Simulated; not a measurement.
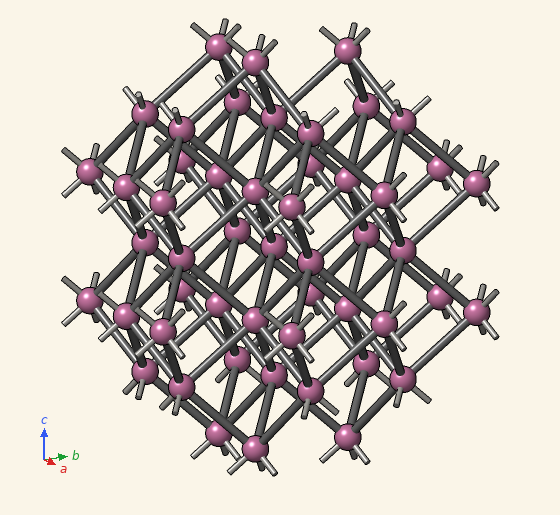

A cut-out of a periodic net derived from a crystal structure. Nodes are coloured by topological kind. Short stubs are edges that leave the cut-out.

Classify the net: periodicity, connectivity, name.

A uninodal 6-connected, three-periodic net. It is the acs net, known from WC.

Give point symbol and coordination sequence.

4^9.6^6, sequence 6, 20, 42, 74, 114, 164.

Where the net comes from. CmP (space group P-6m2, No. 187). Coordinates: the input geometry of an electronic-structure calculation (not necessarily at equilibrium); the starting structure was generated, so it need not be a known form of this composition. Bonds are taken as Cm–P below 3.5 Å; no other contact counts. The graph is simplified in the usual way: terminal and isolated atoms are pruned, two-connected atoms become edges. Cm and P are 6-connected nodes.

Timing: the LDA single point behind this (2 atoms in its input) took 5.9 s (wall time) on 4 threads (processor not recorded). The program was a development build.
